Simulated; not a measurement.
# The network of 67SiO₂–13Li₂O–10Na₂O–10SrO (mol %) glass

A 67SiO₂–13Li₂O–10Na₂O–10SrO (mol %) glass at 2.61 g/cm³. 113 atoms were held at 4000 K as a melt, then quenched to 300 K at 25 K/ps, with the pair potential of Pedone and co-workers (2006). After that the atoms were relaxed with PBE in the fixed cell.

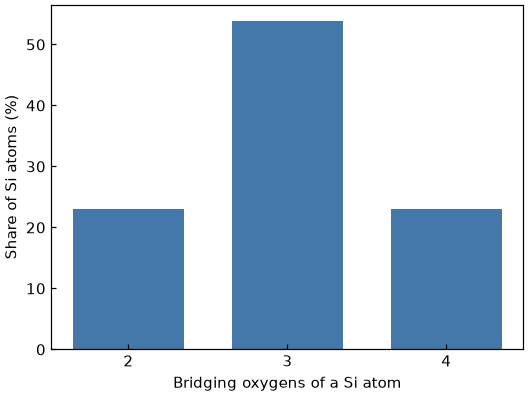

All 26 Si atoms have four oxygen neighbours. Bonds to Li, Na and Sr aren't counted here. An oxygen bridges where it is bound to two or more Si atoms: 39 of the 65 oxygens do, 26 hang on one such atom. On average a Si atom has 3.00 bridging oxygens. The composition alone fixes this mean: with 65 oxygens for 26 fourfold Si atoms and no oxygen left over, it has to be 8 − 2 × 65/26 = 3.00. The spread about it is the melt's doing. Neighbouring units (each a Si atom with its oxygens) share one corner each, never an edge.

Values given without a source come from calculations.

Run time: 9.6 min on 4 threads of Intel Xeon at 2.70GHz, shared host (relaxation of atoms, PBE, Na8Sr4Li10Si26O65, 113 atoms, k-mesh 1×1×1, cutoff 420 eV).
